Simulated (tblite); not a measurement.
**Geometry relaxation, with input and output: C3H9Si (charge +1) (part 1 of 2)**

- system: C3H9Si, charge +1
- method: GFN2-xTB geometry optimisation, gas phase (tblite 0.8.0)

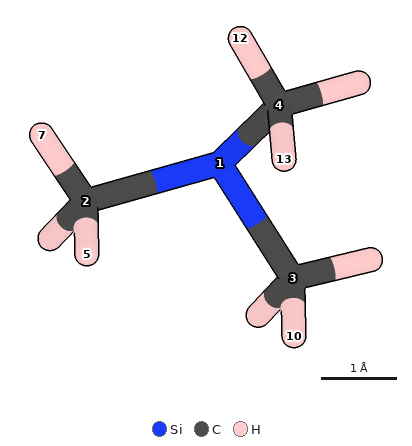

The structure as given in the input (stick view, seen at a tilt; atoms are numbered from 1 in the order of the input).

## The input
```
{"job": {"kind": "relax", "xc": "GFN2-xTB", "basis": "xTB"}, "charge": 1, "multiplicity": 1}
Si     0.015700    -0.005500    -0.006300
C     -0.055200     1.762300    -0.712500
C     -1.399200    -0.238800     1.223400
C      1.637800    -0.271500     0.858400
H      0.089100     2.494000     0.122400
H     -1.019100     1.960500    -1.189800
H      0.753300     1.915000    -1.444400
H     -2.381200    -0.072400     0.737100
H     -1.398500    -1.251800     1.649900
H     -1.351600     0.485200     2.056800
H      1.691900    -1.310200     1.283600
H      2.478900    -0.160200     0.187300
H      1.762200     0.423900     1.729200
```

The first line tells a small driver script what to run in tblite; the rest is the geometry in Å.

Launch command:
```bash
OMP_NUM_THREADS=1 python <driver script> task.json out
```

## What the program printed
```
step      E/eV     max force
  0    -333.93288    2.846
  1    -334.12317    2.267
  2    -334.31560    1.101
  3    -334.37084    0.548
  4    -334.40916    0.452
  5    -334.43084    0.475
  6    -334.46923    0.479
  7    -334.50421    0.482
  8    -334.54597    0.453
  9    -334.58226    0.409
 10    -334.61054    0.470
 11    -334.63224    0.428
 12    -334.65199    0.338
 13    -334.67350    0.366
 14    -334.70434    0.667
 15    -334.73904    0.679
 16    -334.75827    0.350
 17    -334.76432    0.106
 18    -334.76545    0.076
 19    -334.76599    0.056
 20    -334.76633    0.035
 21    -334.76672    0.013
 22    -334.76675    0.007
 23    -334.68503    0.863
 24    -334.74497    0.427
 25    -334.76418    0.319
 26    -334.76808    0.219
 27    -334.77018    0.018
 28    -334.77020    0.012
 29    -334.77023    0.011
 30    -334.77026    0.018
 31    -334.77029    0.021
 32    -334.77031    0.012
 33    -334.77031    0.008
```

## Trajectory as extended XYZ (Å, eV, eV/Å), 34 frames, from step=0 to step=33
```
13
Properties=species:S:1:pos:R:3:forces:R:3 step=0 energy=-333.93288
Si    0.0157   -0.0055   -0.0063   -0.3800   2.2260   1.7320
C    -0.0552    1.7623   -0.7125    0.1870  -0.1260  -0.3370
C    -1.3992   -0.2388    1.2234   -0.9050  -0.5190  -0.3100
C     1.6378   -0.2715    0.8584    0.6680  -1.2730   0.8490
H     0.0891    2.4940    0.1224   -0.1430  -0.7690  -0.7200
H    -1.0191    1.9605   -1.1898    0.2480   0.1850   0.0060
H     0.7533    1.9150   -1.4444   -0.3810   0.1980   0.1820
H    -2.3812   -0.0724    0.7371    0.3730  -0.2030   0.3260
H    -1.3985   -1.2518    1.6499   -0.1590   0.3150  -0.0110
H    -1.3516    0.4852    2.0568    0.2540  -0.3780  -0.5550
H     1.6919   -1.3102    1.2836    0.1380   0.8120  -0.2680
H     2.4789   -0.1602    0.1873    0.3360   0.0700   0.0540
H     1.7622    0.4239    1.7292   -0.2370  -0.5390  -0.9470
13
Properties=species:S:1:pos:R:3:forces:R:3 step=1 energy=-334.12317
Si    0.0102    0.0263    0.0184    0.0180   1.5730   1.6320
C    -0.0526    1.7605   -0.7174   -0.0210  -0.0300  -0.2760
C    -1.4121   -0.2462    1.2190   -0.3730  -0.2230  -0.0650
C     1.6473   -0.2897    0.8705    0.3010  -0.3880  -0.0220
H     0.0871    2.4830    0.1121   -0.0920  -0.4810  -0.5130
H    -1.0155    1.9632   -1.1897    0.1640   0.1700  -0.0510
H     0.7478    1.9178   -1.4418   -0.1470   0.1930  -0.0260
H    -2.3759   -0.0753    0.7418   -0.1280  -0.1460   0.0910
H    -1.4008   -1.2473    1.6497   -0.1670   0.0440   0.0480
H    -1.3480    0.4798    2.0488    0.1520  -0.3530  -0.4600
H     1.6939   -1.2986    1.2798    0.1910   0.0020   0.0570
H     2.4837   -0.1592    0.1880    0.2040  -0.0050   0.1440
H     1.7588    0.4162    1.7157   -0.1010  -0.3570  -0.5600
13
Properties=species:S:1:pos:R:3:forces:R:3 step=2 energy=-334.31560
Si    0.0080    0.0974    0.0878    0.4020   0.2920   0.9830
C    -0.0519    1.7585   -0.7294   -0.1640   0.1000  -0.2580
C    -1.4318   -0.2578    1.2144    0.1880   0.0290   0.1350
C     1.6628   -0.3127    0.8762   -0.1720   0.5300  -0.7530
H     0.0828    2.4605    0.0890    0.0050   0.2210  -0.0390
H    -1.0080    1.9704   -1.1914   -0.1200   0.1410  -0.2090
H     0.7399    1.9260   -1.4414    0.1820   0.1380  -0.3230
H    -2.3775   -0.0819    0.7474   -0.6800  -0.0650  -0.2060
H    -1.4078   -1.2434    1.6513   -0.1480  -0.3270   0.1130
H    -1.3408    0.4648    2.0288   -0.0690  -0.1030   0.0120
H     1.7015   -1.2923    1.2798    0.2020  -0.8890   0.3540
H     2.4933   -0.1589    0.1934    0.1870  -0.0860   0.0520
H     1.7535    0.3998    1.6892    0.1870   0.0190   0.1370
13
Properties=species:S:1:pos:R:3:forces:R:3 step=3 energy=-334.37084
Si    0.0123    0.1249    0.1240    0.3000   0.0320   0.4550
C    -0.0535    1.7593   -0.7374   -0.1000   0.1250  -0.1450
C    -1.4365   -0.2619    1.2143    0.0090   0.0250   0.1160
C     1.6658   -0.3141    0.8690   -0.0740   0.1500  -0.3700
H     0.0815    2.4569    0.0810    0.0170   0.4030   0.0120
H    -1.0076    1.9749   -1.1952   -0.1970   0.1110  -0.2500
H     0.7397    1.9306   -1.4458    0.1940   0.0880  -0.3380
H    -2.3872   -0.0851    0.7465   -0.5000  -0.0850  -0.1540
H    -1.4122   -1.2466    1.6534   -0.1330  -0.3270   0.0860
H    -1.3396    0.4588    2.0231   -0.1670  -0.0050   0.2140
H     1.7068   -1.3020    1.2843    0.1550  -0.5030   0.1540
H     2.4998   -0.1599    0.1953    0.2080  -0.0850  -0.0440
H     1.7547    0.3948    1.6825    0.2880   0.0710   0.2630
13
Properties=species:S:1:pos:R:3:forces:R:3 step=4 energy=-334.40916
Si    0.0201    0.1490    0.1603    0.0090  -0.0380  -0.0770
C    -0.0558    1.7622   -0.7463    0.0160   0.1790  -0.0200
C    -1.4430   -0.2657    1.2157   -0.1940  -0.0250   0.1120
C     1.6686   -0.3176    0.8607    0.2240  -0.1040   0.1700
H     0.0807    2.4620    0.0742    0.0020   0.4440  -0.0840
H    -1.0114    1.9807   -1.2034   -0.1390   0.0490  -0.2160
H     0.7428    1.9359   -1.4557    0.0620   0.0160  -0.2190
H    -2.4025   -0.0897    0.7438   -0.1790  -0.1180  -0.0370
H    -1.4184   -1.2550    1.6565   -0.1210  -0.1750   0.0030
H    -1.3422    0.4542    2.0235   -0.2720   0.0090   0.3110
H     1.7138   -1.3150    1.2888    0.1030  -0.0950  -0.0570
H     2.5097   -0.1622    0.1953    0.1410  -0.0980  -0.0730
H     1.7615    0.3917    1.6817    0.3490  -0.0450   0.1870
13
Properties=species:S:1:pos:R:3:forces:R:3 step=5 energy=-334.43084
Si    0.0241    0.1617    0.1786   -0.1160  -0.0410  -0.2430
C    -0.0567    1.7672   -0.7515    0.0440   0.2000   0.0220
C    -1.4500   -0.2682    1.2186   -0.2190  -0.0220   0.1030
C     1.6746   -0.3207    0.8594    0.2730  -0.1710   0.3490
H     0.0802    2.4725    0.0686   -0.0140   0.4100  -0.1800
H    -1.0155    1.9847   -1.2115   -0.0180   0.0010  -0.1460
H     0.7453    1.9390   -1.4646   -0.0530  -0.0250  -0.1060
H    -2.4138   -0.0944    0.7417    0.0080  -0.1300   0.0390
H    -1.4239   -1.2624    1.6581   -0.1140  -0.0510  -0.0530
H    -1.3485    0.4516    2.0290   -0.3290  -0.0420   0.2870
H     1.7195   -1.3240    1.2903    0.0810   0.0920  -0.1470
H     2.5174   -0.1653    0.1941    0.0850  -0.1070  -0.0620
H     1.7715    0.3889    1.6842    0.3730  -0.1150   0.1360
13
Properties=species:S:1:pos:R:3:forces:R:3 step=6 energy=-334.46923
Si    0.0293    0.1826    0.2065   -0.2080  -0.0140  -0.3350
C    -0.0580    1.7813   -0.7605    0.0670   0.1510   0.0940
C    -1.4659   -0.2725    1.2268   -0.1370   0.0050   0.0510
C     1.6905   -0.3275    0.8630    0.1750  -0.1520   0.4190
H     0.0790    2.5017    0.0540   -0.0400   0.3090  -0.3380
H    -1.0227    1.9916   -1.2294    0.1970  -0.0710  -0.0080
H     0.7482    1.9439   -1.4833   -0.2330  -0.0800   0.0910
H    -2.4349   -0.1059    0.7387    0.2770  -0.1270   0.1520
H    -1.4368   -1.2769    1.6596   -0.0920   0.1590  -0.1360
H    -1.3686    0.4453    2.0457   -0.4030  -0.1540   0.1880
H     1.7320   -1.3403    1.2903    0.0480   0.3060  -0.2330
H     2.5328   -0.1737    0.1910   -0.0380  -0.1190  -0.0070
H     1.7990    0.3810    1.6927    0.3870  -0.2130   0.0630
13
Properties=species:S:1:pos:R:3:forces:R:3 step=7 energy=-334.50421
Si    0.0319    0.1980    0.2246   -0.1870   0.0430  -0.2390
C    -0.0584    1.7974   -0.7668    0.0580   0.0400   0.1280
C    -1.4810   -0.2754    1.2361    0.0060   0.0330  -0.0130
C     1.7065   -0.3332    0.8710    0.0140  -0.0510   0.2880
H     0.0773    2.5368    0.0351   -0.0530   0.2010  -0.4170
H    -1.0262    1.9965   -1.2465    0.3250  -0.1100   0.1000
H     0.7475    1.9468   -1.4998   -0.3150  -0.1040   0.2170
H    -2.4510   -0.1188    0.7379    0.4060  -0.0940   0.1980
H    -1.4505   -1.2885    1.6585   -0.0560   0.2800  -0.1720
H    -1.3957    0.4369    2.0659   -0.4150  -0.2340   0.0740
H     1.7446   -1.3526    1.2870    0.0150   0.3710  -0.2360
H     2.5460   -0.1842    0.1880   -0.1530  -0.1160   0.0560
H     1.8330    0.3706    1.7039    0.3560  -0.2590   0.0160
13
Properties=species:S:1:pos:R:3:forces:R:3 step=8 energy=-334.54597
Si    0.0328    0.2138    0.2400   -0.0880   0.1320   0.0030
C    -0.0583    1.8172   -0.7711    0.0250  -0.1110   0.1330
C    -1.4969   -0.2772    1.2473    0.1820   0.0620  -0.0740
C     1.7241   -0.3381    0.8833   -0.1650   0.1050   0.0280
H     0.0746    2.5845    0.0054   -0.0540   0.0780  -0.4120
H    -1.0247    2.0001   -1.2653    0.3470  -0.1290   0.1820
H     0.7415    1.9480   -1.5159   -0.2890  -0.1110   0.2760
H    -2.4636   -0.1356    0.7400    0.4070  -0.0230   0.1610
H    -1.4677   -1.2977    1.6540    0.0120   0.3040  -0.1650
H    -1.4370    0.4229    2.0926   -0.3580  -0.2730  -0.0470
H     1.7598   -1.3622    1.2793   -0.0380   0.3050  -0.1700
H     2.5581   -0.1992    0.1856   -0.2530  -0.0840   0.1000
H     1.8814    0.3540    1.7197    0.2720  -0.2550  -0.0150
13
Properties=species:S:1:pos:R:3:forces:R:3 step=9 energy=-334.58226
Si    0.0323    0.2288    0.2524    0.0350   0.1900   0.2450
C    -0.0578    1.8318   -0.7720   -0.0090  -0.2110   0.1330
C    -1.5065   -0.2772    1.2557    0.3020   0.0900  -0.0920
C     1.7358   -0.3398    0.8939   -0.2760   0.2340  -0.1900
H     0.0713    2.6279   -0.0275   -0.0390   0.0080  -0.3080
H    -1.0175    2.0006   -1.2781    0.2180  -0.1310   0.1860
H     0.7314    1.9467   -1.5248   -0.1400  -0.1150   0.2230
H    -2.4669   -0.1502    0.7444    0.2700   0.0590   0.0320
H    -1.4821   -1.3003    1.6470    0.0980   0.1920  -0.1170
H    -1.4798    0.4058    2.1154   -0.2520  -0.2300  -0.0970
H     1.7720   -1.3650    1.2694   -0.1040   0.1310  -0.0730
H     2.5632   -0.2137    0.1853   -0.2720  -0.0230   0.0680
H     1.9287    0.3351    1.7338    0.1710  -0.1920  -0.0100
13
Properties=species:S:1:pos:R:3:forces:R:3 step=10 energy=-334.61054
Si    0.0320    0.2447    0.2663    0.1340   0.1840   0.3780
C    -0.0573    1.8381   -0.7695   -0.0250  -0.2130   0.1260
C    -1.5082   -0.2757    1.2597    0.3070   0.0970  -0.0700
C     1.7396   -0.3376    0.8995   -0.2880   0.2680  -0.2580
H     0.0680    2.6596   -0.0585   -0.0150   0.0080  -0.1490
H    -1.0077    1.9981   -1.2836    0.0070  -0.1360   0.1320
H     0.7210    1.9432   -1.5265    0.0540  -0.1330   0.1070
H    -2.4629   -0.1598    0.7485    0.1000   0.1220  -0.1310
H    -1.4904   -1.2980    1.6393    0.1810   0.0180  -0.0640
H    -1.5165    0.3886    2.1301   -0.1410  -0.1230  -0.0560
H     1.7784   -1.3629    1.2599   -0.1750  -0.0400  -0.0020
H     2.5614   -0.2247    0.1862   -0.2260   0.0450  -0.0330
H     1.9668    0.3169    1.7434    0.0870  -0.0970   0.0200
13
Properties=species:S:1:pos:R:3:forces:R:3 step=11 energy=-334.63224
Si    0.0333    0.2616    0.2841    0.1700   0.1370   0.3680
C    -0.0569    1.8376   -0.7649   -0.0190  -0.1150   0.0760
C    -1.5041   -0.2731    1.2604    0.1780   0.0640  -0.0160
C     1.7369   -0.3327    0.9003   -0.1790   0.1850  -0.1710
H     0.0652    2.6801   -0.0838    0.0060   0.0430  -0.0030
H    -1.0002    1.9933   -1.2839   -0.1650  -0.1550   0.0730
H     0.7141    1.9378   -1.5243    0.1900  -0.1660   0.0150
H    -2.4561   -0.1638    0.7492    0.0100   0.1510  -0.2480
H    -1.4920   -1.2949    1.6323    0.2410  -0.1110  -0.0400
H    -1.5443    0.3738    2.1382   -0.0570  -0.0090   0.0270
H     1.7787   -1.3595    1.2524   -0.2370  -0.1120   0.0150
H     2.5552   -0.2310    0.1860   -0.1690   0.1000  -0.1440
H     1.9943    0.3016    1.7490    0.0310  -0.0130   0.0460
13
Properties=species:S:1:pos:R:3:forces:R:3 step=12 energy=-334.65199
Si    0.0373    0.2816    0.3087    0.1230   0.0900   0.2430
C    -0.0567    1.8344   -0.7596   -0.0020   0.0480  -0.0040
C    -1.4979   -0.2702    1.2601   -0.0310   0.0100   0.0680
C     1.7314   -0.3264    0.8990    0.0300   0.0330   0.0150
H     0.0628    2.6970   -0.1066    0.0200   0.0700   0.0970
H    -0.9964    1.9855   -1.2820   -0.2510  -0.1860   0.0390
H     0.7113    1.9294   -1.5210    0.2420  -0.2030  -0.0240
H    -2.4482   -0.1640    0.7452    0.0110   0.1480  -0.3040
H    -1.4880   -1.2935    1.6251    0.2720  -0.1640  -0.0450
H    -1.5689    0.3603    2.1447   -0.0010   0.0740   0.1010
H     1.7736   -1.3570    1.2455   -0.2820  -0.0990  -0.0080
H     2.5460   -0.2339    0.1828   -0.1260   0.1360  -0.2300
H     2.0177    0.2874    1.7532   -0.0060   0.0440   0.0520
13
Properties=species:S:1:pos:R:3:forces:R:3 step=13 energy=-334.67350
Si    0.0438    0.3068    0.3418    0.0010   0.0650   0.0500
C    -0.0564    1.8323   -0.7546    0.0180   0.2120  -0.0710
C    -1.4926   -0.2672    1.2612   -0.2310  -0.0330   0.1530
C     1.7269   -0.3197    0.8982    0.2600  -0.1280   0.2240
H     0.0604    2.7162   -0.1301    0.0250   0.0690   0.1380
H    -0.9968    1.9733   -1.2789   -0.2480  -0.2130   0.0310
H     0.7127    1.9161   -1.5176    0.2160  -0.2290  -0.0160
H    -2.4390   -0.1615    0.7348    0.0690   0.1190  -0.3010
H    -1.4782   -1.2948    1.6162    0.2670  -0.1490  -0.0670
H    -1.5955    0.3467    2.1532    0.0310   0.1100   0.1410
H     1.7623   -1.3558    1.2377   -0.2960  -0.0460  -0.0440
H     2.5336   -0.2343    0.1748   -0.0900   0.1500  -0.2770
H     2.0430    0.2724    1.7582   -0.0220   0.0740   0.0400
13
Properties=species:S:1:pos:R:3:forces:R:3 step=14 energy=-334.70434
Si    0.0534    0.3461    0.3924   -0.1680   0.0580  -0.1760
C    -0.0559    1.8340   -0.7485    0.0400   0.3530  -0.1100
C    -1.4889   -0.2631    1.2665   -0.3880  -0.0500   0.2230
C     1.7254   -0.3113    0.9009    0.4460  -0.2710   0.4150
H     0.0572    2.7471   -0.1633    0.0190   0.0230   0.1230
H    -1.0017    1.9505   -1.2736   -0.1580  -0.2200   0.0420
H     0.7187    1.8915   -1.5127    0.1150  -0.2270   0.0300
H    -2.4239   -0.1555    0.7133    0.1630   0.0580  -0.2320
H    -1.4584   -1.2996    1.6012    0.2160  -0.0660  -0.0980
H    -1.6359    0.3278    2.1691    0.0530   0.0950   0.1320
H     1.7397   -1.3558    1.2253   -0.2640   0.0270  -0.0800
H     2.5128   -0.2323    0.1574   -0.0510   0.1430  -0.2720
H     2.0815    0.2511    1.7670   -0.0230   0.0780   0.0040
13
Properties=species:S:1:pos:R:3:forces:R:3 step=15 energy=-334.73904
Si    0.0630    0.3949    0.4522   -0.2600   0.0450  -0.3080
C    -0.0547    1.8411   -0.7413    0.0450   0.3550  -0.1160
C    -1.4879   -0.2571    1.2773   -0.4060  -0.0400   0.2040
C     1.7290   -0.3022    0.9096    0.4290  -0.3150   0.4220
H     0.0537    2.7853   -0.2024    0.0080  -0.0350   0.0660
H    -1.0106    1.9155   -1.2638    0.0090  -0.1740   0.0600
H     0.7290    1.8543   -1.5039   -0.0410  -0.1680   0.0920
H    -2.3998   -0.1450    0.6803    0.2370  -0.0280  -0.0890
H    -1.4268   -1.3060    1.5796    0.1050   0.0780  -0.1140
H    -1.6858    0.3055    2.1906    0.0610   0.0300   0.0750
H     1.7036   -1.3559    1.2085   -0.1630   0.0920  -0.0910
H     2.4826   -0.2260    0.1299   -0.0270   0.1050  -0.1600
H     2.1289    0.2261    1.7786    0.0040   0.0560  -0.0410
13
Properties=species:S:1:pos:R:3:forces:R:3 step=16 energy=-334.75827
Si    0.0652    0.4198    0.4788   -0.1790   0.0190  -0.2220
C    -0.0535    1.8480   -0.7364    0.0190   0.1630  -0.0940
C    -1.4889   -0.2523    1.2860   -0.2380  -0.0280   0.0710
C     1.7332   -0.2978    0.9184    0.1930  -0.2220   0.1900
H     0.0523    2.8025   -0.2203    0.0060   0.0180   0.0470
H    -1.0164    1.8885   -1.2526    0.0970  -0.0860   0.0310
H     0.7364    1.8263   -1.4935   -0.1110  -0.0780   0.0740
H    -2.3776   -0.1353    0.6565    0.1730  -0.0880   0.0030
H    -1.4008   -1.3072    1.5641   -0.0050   0.1320  -0.0910
H    -1.7107    0.2944    2.2021    0.0360   0.0070   0.0800
H     1.6740   -1.3536    1.1976   -0.0480   0.0610  -0.0620
H     2.4589   -0.2175    0.1099   -0.0060   0.0490  -0.0180
H     2.1520    0.2146    1.7844    0.0630   0.0540  -0.0080
13
Properties=species:S:1:pos:R:3:forces:R:3 step=17 energy=-334.76432
Si    0.0635    0.4268    0.4828   -0.0600  -0.0040  -0.0720
C    -0.0530    1.8542   -0.7361    0.0080   0.0850   0.0020
C    -1.4929   -0.2506    1.2910   -0.0670   0.0430   0.0520
C     1.7378   -0.2985    0.9240    0.0300  -0.0470   0.0720
H     0.0518    2.8145   -0.2280    0.0000  -0.0350   0.0110
H    -1.0160    1.8787   -1.2504    0.0670  -0.0340   0.0000
H     0.7360    1.8162   -1.4905   -0.0730  -0.0310   0.0250
H    -2.3690   -0.1354    0.6495    0.0580  -0.0780  -0.0100
H    -1.3947   -1.3059    1.5570   -0.0290   0.0880  -0.0520
H    -1.7232    0.2897    2.2106    0.0480  -0.0250   0.0130
H     1.6657   -1.3534    1.1924   -0.0110  -0.0040  -0.0210
H     2.4518   -0.2160    0.1036   -0.0010   0.0300   0.0410
H     2.1662    0.2104    1.7891    0.0280   0.0120  -0.0620
```

Timing: the GFN2-xTB geometry optimisation behind this (13 atoms in its input) took 0.07 s of wall time on one thread of Arm Neoverse V2. The host was shared with other jobs.
